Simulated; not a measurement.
## CH8BNS: molecular dynamics (part 1 of 3)

System: CH8BNS.
Method: RKS PBE0-D4/6-31G*.

It belongs to a series of runs on one base structure; here: dynamics from the highest image of the converged band. Figures and captions count atoms from 1; the log counts them from 0 in places.

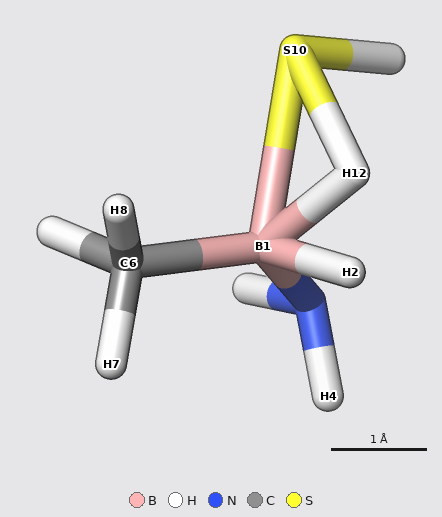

**Figure 1.** The structure as given in the input (stick view, seen at a tilt; atoms are numbered from 1 in the order of the input).

## Input
```yaml
crystal:
  periodic: [false, false, false]
  atoms:
    - { symbol: B, position_ang: [0.011428, 0.287197, 0.080429] }
    - { symbol: H, position_ang: [-0.168484, -0.457498, 1.144875] }
    - { symbol: "N", position_ang: [1.42317, 0.118009, -0.295289] }
    - { symbol: H, position_ang: [1.671179, -0.853363, -0.455174] }
    - { symbol: H, position_ang: [1.66613, 0.639563, -1.131764] }
    - { symbol: C, position_ang: [-1.293072, 0.140205, -0.817183] }
    - { symbol: H, position_ang: [-1.364745, -0.874616, -1.228453] }
    - { symbol: H, position_ang: [-2.226275, 0.340892, -0.277112] }
    - { symbol: H, position_ang: [-1.250629, 0.836643, -1.664114] }
    - { symbol: S, position_ang: [-0.166258, 2.139298, 1.041572] }
    - { symbol: H, position_ang: [1.128997, 2.19271, 1.406234] }
    - { symbol: H, position_ang: [-0.201442, 0.556158, 1.458376] }
basis:
  gaussian: { orbitals: "6-31G*" }
hamiltonian:
  xc: pbe0
  dispersion: d4
md:
  timestep: 0.5
  n_steps: 200
  ensemble: nve
  temperature: 300.0
  initial_velocities: maxwell_boltzmann
  seed: 9482
```

Run on 1 thread of Intel Xeon (Granite Rapids), 32 GiB of memory available, shared host.

Launched with:
```bash
dft run input.yaml --threads 1 --pin off --max-ram 2048MiB --backend cpu --events-out ev --progress --plain --runs-dir out
```

## The program's output
```
Engine: dft, x86_64-unknown-linux-gnu
Functional definition: PBE0
  parameter a = 0.25
  parameter kappa = 0.804
  parameter beta = 0.06672455060314922
  exchange = (1 - a)*pbe_x(kappa = kappa, mu = beta*pi^2/3) + a*exact_x
  correlation = pbe_c(beta = beta)
939 factors; integrals over basis functions are off by at most 6.1e-4 eV
mean field evaluation 1: about -14153.1099 eV, gradient 5.7e1 eV
mean field evaluation 2: about -14149.6089 eV, gradient 6.8e1 eV
mean field evaluation 4: about -14160.0527 eV, gradient 2.5e0 eV
mean field evaluation 8: about -14160.0827 eV, gradient 4.2e-2 eV
mean field evaluation 16: about -14160.0827 eV, gradient 1.7e-5 eV
mean field -14160.08265627 eV, -520.3734395691 hartree, gradient 1.7e-5 eV, S^2 0.000000; 0 other end points of the search recorded, 0 dependent functions left out
the calculation of the forces begins
reference -14160.08267751 eV, -520.3734403497 hartree; 21, 21 occupied and 59, 59 virtual orbitals, 939 factors
md step     0: t =     0.00 fs  T =   300.0 K  F+E_penalty+E_count = -14160.27538402 eV  E_kin = 0.387780 eV  conserved = -14159.88760403 eV  (26 SCF iters)
these checks for a lower state are left out or cut short: starts, cluster_reference, orbital_swaps, neighbouring_geometries, increment
939 factors; integrals over basis functions are off by at most 6.1e-4 eV
mean field -14160.07201391 eV, -520.3730484696 hartree, gradient 1.0e-5 eV, S^2 0.000000; 0 other end points of the search recorded, 0 dependent functions left out
the calculation of the forces begins
reference -14160.07203511 eV, -520.3730492486 hartree; 21, 21 occupied and 59, 59 virtual orbitals, 939 factors
md step     1: t =     0.50 fs  T =   291.8 K  F+E_penalty+E_count = -14160.26474067 eV  E_kin = 0.377191 eV  conserved = -14159.88754947 eV  (28 SCF iters, 3 dispersion substeps)
[... from here on the SCF iterations and repeated set-up lines of each step are left out, up to the last step ...]
md step     2: t =     1.00 fs  T =   268.6 K  F+E_penalty+E_count = -14160.23426189 eV  E_kin = 0.347171 eV  conserved = -14159.88709076 eV  (28 SCF iters, 3 dispersion substeps)
md step     3: t =     1.50 fs  T =   236.2 K  F+E_penalty+E_count = -14160.19160976 eV  E_kin = 0.305277 eV  conserved = -14159.88633323 eV  (28 SCF iters, 3 dispersion substeps)
md step     4: t =     2.00 fs  T =   203.6 K  F+E_penalty+E_count = -14160.14879409 eV  E_kin = 0.263203 eV  conserved = -14159.88559134 eV  (30 SCF iters, 3 dispersion substeps)
md step     5: t =     2.50 fs  T =   179.6 K  F+E_penalty+E_count = -14160.11732742 eV  E_kin = 0.232092 eV  conserved = -14159.88523549 eV  (23 SCF iters, 3 dispersion substeps)
md step     6: t =     3.00 fs  T =   168.1 K  F+E_penalty+E_count = -14160.10271378 eV  E_kin = 0.217287 eV  conserved = -14159.88542683 eV  (23 SCF iters, 3 dispersion substeps)
md step     7: t =     3.50 fs  T =   167.2 K  F+E_penalty+E_count = -14160.10207379 eV  E_kin = 0.216081 eV  conserved = -14159.88599249 eV  (24 SCF iters, 3 dispersion substeps)
md step     8: t =     4.00 fs  T =   170.3 K  F+E_penalty+E_count = -14160.10665999 eV  E_kin = 0.220082 eV  conserved = -14159.88657790 eV  (29 SCF iters, 3 dispersion substeps)
md step     9: t =     4.50 fs  T =   170.4 K  F+E_penalty+E_count = -14160.10712946 eV  E_kin = 0.220224 eV  conserved = -14159.88690503 eV  (29 SCF iters, 3 dispersion substeps)
md step    10: t =     5.00 fs  T =   163.2 K  F+E_penalty+E_count = -14160.09785943 eV  E_kin = 0.210962 eV  conserved = -14159.88689738 eV  (27 SCF iters, 3 dispersion substeps)
md step    11: t =     5.50 fs  T =   148.3 K  F+E_penalty+E_count = -14160.07834552 eV  E_kin = 0.191710 eV  conserved = -14159.88663583 eV  (28 SCF iters, 3 dispersion substeps)
md step    12: t =     6.00 fs  T =   128.4 K  F+E_penalty+E_count = -14160.05216154 eV  E_kin = 0.165905 eV  conserved = -14159.88625625 eV  (29 SCF iters, 3 dispersion substeps)
md step    13: t =     6.50 fs  T =   107.6 K  F+E_penalty+E_count = -14160.02493931 eV  E_kin = 0.139061 eV  conserved = -14159.88587840 eV  (23 SCF iters, 3 dispersion substeps)
md step    14: t =     7.00 fs  T =    90.4 K  F+E_penalty+E_count = -14160.00247596 eV  E_kin = 0.116893 eV  conserved = -14159.88558283 eV  (24 SCF iters, 3 dispersion substeps)
md step    15: t =     7.50 fs  T =    80.4 K  F+E_penalty+E_count = -14159.98939381 eV  E_kin = 0.103979 eV  conserved = -14159.88541512 eV  (22 SCF iters, 3 dispersion substeps)
md step    16: t =     8.00 fs  T =    79.6 K  F+E_penalty+E_count = -14159.98834429 eV  E_kin = 0.102947 eV  conserved = -14159.88539691 eV  (23 SCF iters, 3 dispersion substeps)
md step    17: t =     8.50 fs  T =    88.3 K  F+E_penalty+E_count = -14159.99961412 eV  E_kin = 0.114080 eV  conserved = -14159.88553386 eV  (23 SCF iters, 3 dispersion substeps)
md step    18: t =     9.00 fs  T =   104.6 K  F+E_penalty+E_count = -14160.02102657 eV  E_kin = 0.135211 eV  conserved = -14159.88581601 eV  (23 SCF iters, 3 dispersion substeps)
md step    19: t =     9.50 fs  T =   125.3 K  F+E_penalty+E_count = -14160.04813285 eV  E_kin = 0.161922 eV  conserved = -14159.88621088 eV  (23 SCF iters, 3 dispersion substeps)
md step    20: t =    10.00 fs  T =   145.6 K  F+E_penalty+E_count = -14160.07479549 eV  E_kin = 0.188145 eV  conserved = -14159.88665082 eV  (27 SCF iters, 3 dispersion substeps)
md step    21: t =    10.50 fs  T =   160.4 K  F+E_penalty+E_count = -14160.09433297 eV  E_kin = 0.207309 eV  conserved = -14159.88702377 eV  (29 SCF iters, 3 dispersion substeps)
md step    22: t =    11.00 fs  T =   165.7 K  F+E_penalty+E_count = -14160.10132655 eV  E_kin = 0.214143 eV  conserved = -14159.88718359 eV  (29 SCF iters, 3 dispersion substeps)
md step    23: t =    11.50 fs  T =   160.0 K  F+E_penalty+E_count = -14160.09386088 eV  E_kin = 0.206858 eV  conserved = -14159.88700291 eV  (29 SCF iters, 3 dispersion substeps)
md step    24: t =    12.00 fs  T =   146.1 K  F+E_penalty+E_count = -14160.07533146 eV  E_kin = 0.188858 eV  conserved = -14159.88647297 eV  (29 SCF iters, 3 dispersion substeps)
md step    25: t =    12.50 fs  T =   130.4 K  F+E_penalty+E_count = -14160.05435119 eV  E_kin = 0.168563 eV  conserved = -14159.88578774 eV  (24 SCF iters, 3 dispersion substeps)
md step    26: t =    13.00 fs  T =   121.0 K  F+E_penalty+E_count = -14160.04164388 eV  E_kin = 0.156348 eV  conserved = -14159.88529632 eV  (24 SCF iters, 3 dispersion substeps)
md step    27: t =    13.50 fs  T =   123.4 K  F+E_penalty+E_count = -14160.04477912 eV  E_kin = 0.159496 eV  conserved = -14159.88528343 eV  (23 SCF iters, 3 dispersion substeps)
md step    28: t =    14.00 fs  T =   137.9 K  F+E_penalty+E_count = -14160.06396831 eV  E_kin = 0.178220 eV  conserved = -14159.88574818 eV  (22 SCF iters, 3 dispersion substeps)
md step    29: t =    14.50 fs  T =   159.1 K  F+E_penalty+E_count = -14160.09206678 eV  E_kin = 0.205657 eV  conserved = -14159.88641011 eV  (23 SCF iters, 3 dispersion substeps)
md step    30: t =    15.00 fs  T =   179.3 K  F+E_penalty+E_count = -14160.11869662 eV  E_kin = 0.231762 eV  conserved = -14159.88693415 eV  (29 SCF iters, 3 dispersion substeps)
md step    31: t =    15.50 fs  T =   192.0 K  F+E_penalty+E_count = -14160.13530794 eV  E_kin = 0.248170 eV  conserved = -14159.88713767 eV  (29 SCF iters, 3 dispersion substeps)
md step    32: t =    16.00 fs  T =   194.3 K  F+E_penalty+E_count = -14160.13812703 eV  E_kin = 0.251100 eV  conserved = -14159.88702681 eV  (29 SCF iters, 3 dispersion substeps)
md step    33: t =    16.50 fs  T =   186.9 K  F+E_penalty+E_count = -14160.12829058 eV  E_kin = 0.241576 eV  conserved = -14159.88671431 eV  (29 SCF iters, 3 dispersion substeps)
md step    34: t =    17.00 fs  T =   173.2 K  F+E_penalty+E_count = -14160.11025928 eV  E_kin = 0.223931 eV  conserved = -14159.88632876 eV  (28 SCF iters, 3 dispersion substeps)
md step    35: t =    17.50 fs  T =   157.7 K  F+E_penalty+E_count = -14160.08984813 eV  E_kin = 0.203878 eV  conserved = -14159.88596980 eV  (28 SCF iters, 3 dispersion substeps)
md step    36: t =    18.00 fs  T =   144.6 K  F+E_penalty+E_count = -14160.07261948 eV  E_kin = 0.186919 eV  conserved = -14159.88569998 eV  (24 SCF iters, 3 dispersion substeps)
md step    37: t =    18.50 fs  T =   137.1 K  F+E_penalty+E_count = -14160.06281878 eV  E_kin = 0.177265 eV  conserved = -14159.88555414 eV  (24 SCF iters, 3 dispersion substeps)
md step    38: t =    19.00 fs  T =   137.1 K  F+E_penalty+E_count = -14160.06275777 eV  E_kin = 0.177209 eV  conserved = -14159.88554903 eV  (24 SCF iters, 3 dispersion substeps)
md step    39: t =    19.50 fs  T =   144.5 K  F+E_penalty+E_count = -14160.07251331 eV  E_kin = 0.186825 eV  conserved = -14159.88568821 eV  (24 SCF iters, 3 dispersion substeps)
md step    40: t =    20.00 fs  T =   157.8 K  F+E_penalty+E_count = -14160.08987566 eV  E_kin = 0.203916 eV  conserved = -14159.88595995 eV  (28 SCF iters, 3 dispersion substeps)
md step    41: t =    20.50 fs  T =   173.5 K  F+E_penalty+E_count = -14160.11058062 eV  E_kin = 0.224253 eV  conserved = -14159.88632775 eV  (27 SCF iters, 3 dispersion substeps)
md step    42: t =    21.00 fs  T =   187.4 K  F+E_penalty+E_count = -14160.12895361 eV  E_kin = 0.242235 eV  conserved = -14159.88671908 eV  (28 SCF iters, 3 dispersion substeps)
md step    43: t =    21.50 fs  T =   195.0 K  F+E_penalty+E_count = -14160.13912057 eV  E_kin = 0.252101 eV  conserved = -14159.88701964 eV  (28 SCF iters, 3 dispersion substeps)
md step    44: t =    22.00 fs  T =   193.2 K  F+E_penalty+E_count = -14160.13682125 eV  E_kin = 0.249730 eV  conserved = -14159.88709092 eV  (28 SCF iters, 3 dispersion substeps)
md step    45: t =    22.50 fs  T =   181.5 K  F+E_penalty+E_count = -14160.12148895 eV  E_kin = 0.234658 eV  conserved = -14159.88683094 eV  (28 SCF iters, 3 dispersion substeps)
md step    46: t =    23.00 fs  T =   163.5 K  F+E_penalty+E_count = -14160.09765994 eV  E_kin = 0.211392 eV  conserved = -14159.88626799 eV  (28 SCF iters, 3 dispersion substeps)
md step    47: t =    23.50 fs  T =   146.0 K  F+E_penalty+E_count = -14160.07436574 eV  E_kin = 0.188748 eV  conserved = -14159.88561791 eV  (28 SCF iters, 3 dispersion substeps)
md step    48: t =    24.00 fs  T =   136.6 K  F+E_penalty+E_count = -14160.06177218 eV  E_kin = 0.176566 eV  conserved = -14159.88520596 eV  (29 SCF iters, 3 dispersion substeps)
md step    49: t =    24.50 fs  T =   140.1 K  F+E_penalty+E_count = -14160.06630455 eV  E_kin = 0.181048 eV  conserved = -14159.88525611 eV  (29 SCF iters, 3 dispersion substeps)
md step    50: t =    25.00 fs  T =   156.0 K  F+E_penalty+E_count = -14160.08733222 eV  E_kin = 0.201609 eV  conserved = -14159.88572274 eV  (29 SCF iters, 3 dispersion substeps)
md step    51: t =    25.50 fs  T =   179.1 K  F+E_penalty+E_count = -14160.11780289 eV  E_kin = 0.231462 eV  conserved = -14159.88634092 eV  (29 SCF iters, 3 dispersion substeps)
md step    52: t =    26.00 fs  T =   202.2 K  F+E_penalty+E_count = -14160.14815551 eV  E_kin = 0.261326 eV  conserved = -14159.88682949 eV  (29 SCF iters, 3 dispersion substeps)
md step    53: t =    26.50 fs  T =   219.4 K  F+E_penalty+E_count = -14160.17060821 eV  E_kin = 0.283562 eV  conserved = -14159.88704659 eV  (29 SCF iters, 3 dispersion substeps)
md step    54: t =    27.00 fs  T =   227.8 K  F+E_penalty+E_count = -14160.18149274 eV  E_kin = 0.294494 eV  conserved = -14159.88699884 eV  (29 SCF iters, 3 dispersion substeps)
md step    55: t =    27.50 fs  T =   227.9 K  F+E_penalty+E_count = -14160.18134390 eV  E_kin = 0.294575 eV  conserved = -14159.88676847 eV  (28 SCF iters, 3 dispersion substeps)
md step    56: t =    28.00 fs  T =   222.3 K  F+E_penalty+E_count = -14160.17373454 eV  E_kin = 0.287289 eV  conserved = -14159.88644533 eV  (29 SCF iters, 3 dispersion substeps)
md step    57: t =    28.50 fs  T =   214.9 K  F+E_penalty+E_count = -14160.16386587 eV  E_kin = 0.277765 eV  conserved = -14159.88610093 eV  (29 SCF iters, 3 dispersion substeps)
md step    58: t =    29.00 fs  T =   210.1 K  F+E_penalty+E_count = -14160.15736495 eV  E_kin = 0.271572 eV  conserved = -14159.88579296 eV  (29 SCF iters, 3 dispersion substeps)
md step    59: t =    29.50 fs  T =   211.8 K  F+E_penalty+E_count = -14160.15928963 eV  E_kin = 0.273715 eV  conserved = -14159.88557472 eV  (28 SCF iters, 3 dispersion substeps)
md step    60: t =    30.00 fs  T =   222.6 K  F+E_penalty+E_count = -14160.17321840 eV  E_kin = 0.287719 eV  conserved = -14159.88549946 eV  (26 SCF iters, 3 dispersion substeps)
md step    61: t =    30.50 fs  T =   243.5 K  F+E_penalty+E_count = -14160.20040434 eV  E_kin = 0.314797 eV  conserved = -14159.88560777 eV  (29 SCF iters, 3 dispersion substeps)
md step    62: t =    31.00 fs  T =   273.3 K  F+E_penalty+E_count = -14160.23917920 eV  E_kin = 0.353272 eV  conserved = -14159.88590673 eV  (29 SCF iters, 3 dispersion substeps)
md step    63: t =    31.50 fs  T =   308.3 K  F+E_penalty+E_count = -14160.28490975 eV  E_kin = 0.398558 eV  conserved = -14159.88635212 eV  (29 SCF iters, 3 dispersion substeps)
md step    64: t =    32.00 fs  T =   343.4 K  F+E_penalty+E_count = -14160.33076287 eV  E_kin = 0.443920 eV  conserved = -14159.88684261 eV  (29 SCF iters, 3 dispersion substeps)
md step    65: t =    32.50 fs  T =   373.0 K  F+E_penalty+E_count = -14160.36934927 eV  E_kin = 0.482118 eV  conserved = -14159.88723133 eV  (29 SCF iters, 3 dispersion substeps)
md step    66: t =    33.00 fs  T =   392.8 K  F+E_penalty+E_count = -14160.39503127 eV  E_kin = 0.507669 eV  conserved = -14159.88736196 eV  (29 SCF iters, 3 dispersion substeps)
md step    67: t =    33.50 fs  T =   401.6 K  F+E_penalty+E_count = -14160.40627848 eV  E_kin = 0.519138 eV  conserved = -14159.88714062 eV  (29 SCF iters, 3 dispersion substeps)
md step    68: t =    34.00 fs  T =   402.6 K  F+E_penalty+E_count = -14160.40696165 eV  E_kin = 0.520338 eV  conserved = -14159.88662360 eV  (29 SCF iters, 3 dispersion substeps)
md step    69: t =    34.50 fs  T =   401.7 K  F+E_penalty+E_count = -14160.40533851 eV  E_kin = 0.519294 eV  conserved = -14159.88604425 eV  (29 SCF iters, 3 dispersion substeps)
md step    70: t =    35.00 fs  T =   406.0 K  F+E_penalty+E_count = -14160.41045018 eV  E_kin = 0.524748 eV  conserved = -14159.88570267 eV  (28 SCF iters, 3 dispersion substeps)
md step    71: t =    35.50 fs  T =   419.2 K  F+E_penalty+E_count = -14160.42763678 eV  E_kin = 0.541876 eV  conserved = -14159.88576043 eV  (29 SCF iters, 3 dispersion substeps)
md step    72: t =    36.00 fs  T =   441.0 K  F+E_penalty+E_count = -14160.45613903 eV  E_kin = 0.570014 eV  conserved = -14159.88612530 eV  (29 SCF iters, 3 dispersion substeps)
md step    73: t =    36.50 fs  T =   467.2 K  F+E_penalty+E_count = -14160.49040692 eV  E_kin = 0.603860 eV  conserved = -14159.88654718 eV  (28 SCF iters, 3 dispersion substeps)
md step    74: t =    37.00 fs  T =   492.8 K  F+E_penalty+E_count = -14160.52378541 eV  E_kin = 0.636972 eV  conserved = -14159.88681350 eV  (29 SCF iters, 3 dispersion substeps)
md step    75: t =    37.50 fs  T =   514.4 K  F+E_penalty+E_count = -14160.55179196 eV  E_kin = 0.664936 eV  conserved = -14159.88685549 eV  (29 SCF iters, 3 dispersion substeps)
md step    76: t =    38.00 fs  T =   531.2 K  F+E_penalty+E_count = -14160.57332981 eV  E_kin = 0.686605 eV  conserved = -14159.88672517 eV  (28 SCF iters, 3 dispersion substeps)
md step    77: t =    38.50 fs  T =   544.3 K  F+E_penalty+E_count = -14160.59005291 eV  E_kin = 0.703535 eV  conserved = -14159.88651776 eV  (27 SCF iters, 3 dispersion substeps)
md step    78: t =    39.00 fs  T =   556.0 K  F+E_penalty+E_count = -14160.60497543 eV  E_kin = 0.718662 eV  conserved = -14159.88631323 eV  (28 SCF iters, 3 dispersion substeps)
md step    79: t =    39.50 fs  T =   568.7 K  F+E_penalty+E_count = -14160.62121526 eV  E_kin = 0.735059 eV  conserved = -14159.88615661 eV  (26 SCF iters, 3 dispersion substeps)
md step    80: t =    40.00 fs  T =   584.2 K  F+E_penalty+E_count = -14160.64122426 eV  E_kin = 0.755162 eV  conserved = -14159.88606227 eV  (28 SCF iters, 3 dispersion substeps)
md step    81: t =    40.50 fs  T =   603.8 K  F+E_penalty+E_count = -14160.66648391 eV  E_kin = 0.780457 eV  conserved = -14159.88602698 eV  (28 SCF iters, 3 dispersion substeps)
md step    82: t =    41.00 fs  T =   627.8 K  F+E_penalty+E_count = -14160.69748530 eV  E_kin = 0.811440 eV  conserved = -14159.88604555 eV  (27 SCF iters, 3 dispersion substeps)
md step    83: t =    41.50 fs  T =   655.8 K  F+E_penalty+E_count = -14160.73377199 eV  E_kin = 0.847648 eV  conserved = -14159.88612384 eV  (28 SCF iters, 3 dispersion substeps)
md step    84: t =    42.00 fs  T =   686.7 K  F+E_penalty+E_count = -14160.77386673 eV  E_kin = 0.887587 eV  conserved = -14159.88628008 eV  (28 SCF iters, 3 dispersion substeps)
md step    85: t =    42.50 fs  T =   718.3 K  F+E_penalty+E_count = -14160.81506808 eV  E_kin = 0.928539 eV  conserved = -14159.88652897 eV  (28 SCF iters, 3 dispersion substeps)
md step    86: t =    43.00 fs  T =   747.7 K  F+E_penalty+E_count = -14160.85337333 eV  E_kin = 0.966529 eV  conserved = -14159.88684477 eV  (28 SCF iters, 3 dispersion substeps)
md step    87: t =    43.50 fs  T =   771.2 K  F+E_penalty+E_count = -14160.88402864 eV  E_kin = 0.996897 eV  conserved = -14159.88713121 eV  (28 SCF iters, 3 dispersion substeps)
```

Timing: the PBE0-D4/6-31G* dynamics run behind this (12 atoms in its input) needed 6.6 min of wall time on one thread of Intel Xeon 6975P-C (Granite Rapids). The machine was shared, so the time is rough. The program was a development build.
